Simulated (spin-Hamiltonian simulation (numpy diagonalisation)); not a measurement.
# Powder EPR of Pb³⁺ at 9.4 GHz

The curve is the simulated first-derivative EPR signal of Pb³⁺ (an ion with a single 6s electron) in a powder at 9.4 GHz. The parameters are chosen ones, not those of a real sample.

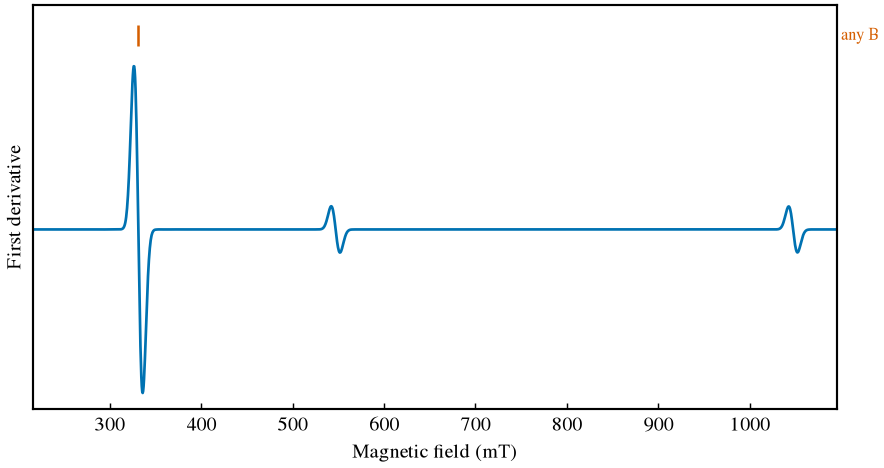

| parameter | value |
| --- | --- |
| electron spin S | 1/2 |
| g along x, y, z | 2.0280, 2.0284, 2.0240 |
| A(²⁰⁷Pb) along x, y, z (MHz) | 35060, 35060, 35060 |
| isotopes | natural (22.1 % ²⁰⁷Pb) |
| neighbouring atoms | 2 × Na, 47.8 MHz (isotropic) and a dipolar part of 0.510 MHz to ²³Na |
| microwave frequency (GHz) | 9.4 |
| line width, peak to peak (mT) | 7.5 |

The mark above the curve shows the computed position, which hardly depends on the direction of the field, hyperfine splitting left out. Only 22.1 % of Pb atoms are ²⁰⁷Pb. The hyperfine coupling to ²⁰⁷Pb, 35.1 GHz, is larger than the microwave quantum of 9.4 GHz, so its lines don't lie evenly about the field of 331.4 mT that g alone would give. Within the plot the strongest are computed at 547.9 and 1048.9 mT for a field along z. The strong signal near 331 mT belongs to Pb atoms without a nuclear spin. The anisotropy of g shifts the field by 0.72 mT at most, less than the line width of 7.5 mT, so it isn't resolved. The ²³Na neighbours couple by only 1.7 mT a step, under the line width of 7.5 mT, so they broaden the lines without splitting them.
